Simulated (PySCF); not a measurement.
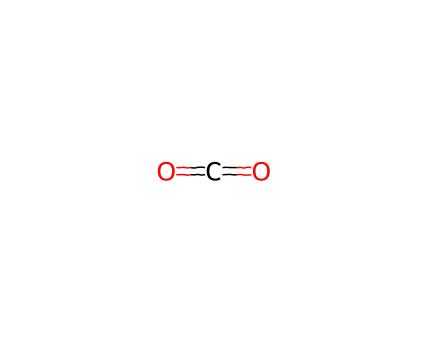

Structural formula above. The geometry was computed by an optimisation with PBE0-D3(BJ)/def2-SVP. No frequency run is at hand to confirm it as a minimum.

Describe the 3D structure.

It has 3 atoms: 1 carbon and 2 oxygen (CO₂). Its SMILES string is `O=C=O`. This geometry has D∞h symmetry. All atoms lie on one line. Coordination: 1 C linear.

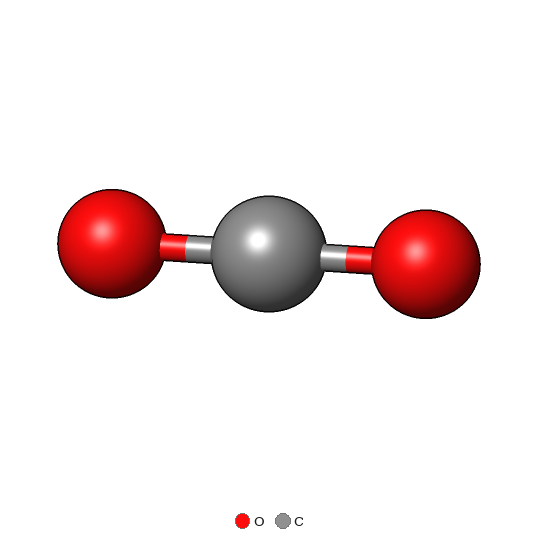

The PBE0-D3(BJ)/def2-SVP geometry optimisation behind this (3 atoms in its input) needed 2.2 s on one thread of Arm Neoverse V2, with a peak memory of 0.24 GiB. The host was shared, so the time is rough.
